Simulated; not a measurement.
# Atoms in Ga₂AsP

Ga₂AsP in the tetragonal space group P4̄m2; a = 3.885 Å and c = 5.498 Å. This is the relaxed structure, by LDA.

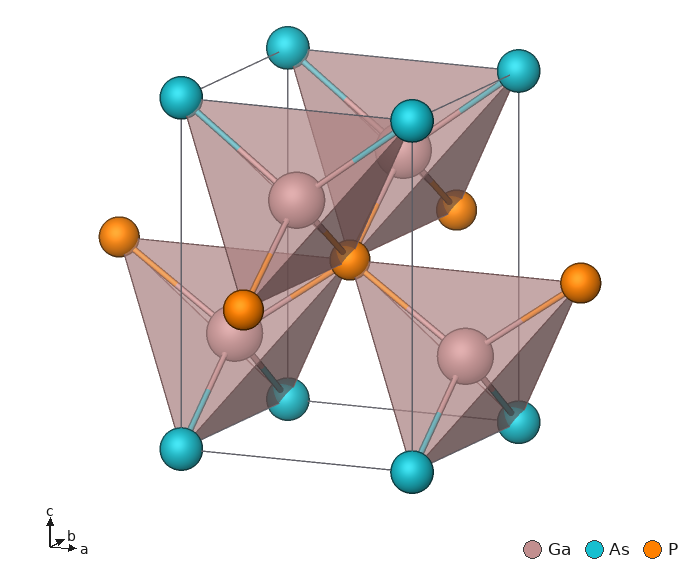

The Ga atoms sit inside the shaded polyhedra. Thin lines mark the conventional cell. Atoms beyond the cell are drawn where they complete the neighbours of those inside.

Each Ga has two As and two P neighbours, 2.35–2.41 Å away, at the corners of a tetrahedron. Each As is bound to four Ga. Each P is bound to four Ga. The bonds link all atoms into one three-dimensional net.

The conventional cell holds 1 formula unit in 83.0 Å³, which makes a density of 4.91 g/cm³. The structure was constructed for the calculation and doesn't come from an experiment.

The run (cell relaxation, LDA, Ga2AsP, 8 atoms, k-mesh 6×6×6, cutoff 420 eV) took 59 s on 4 threads of Arm Neoverse V1, shared host.
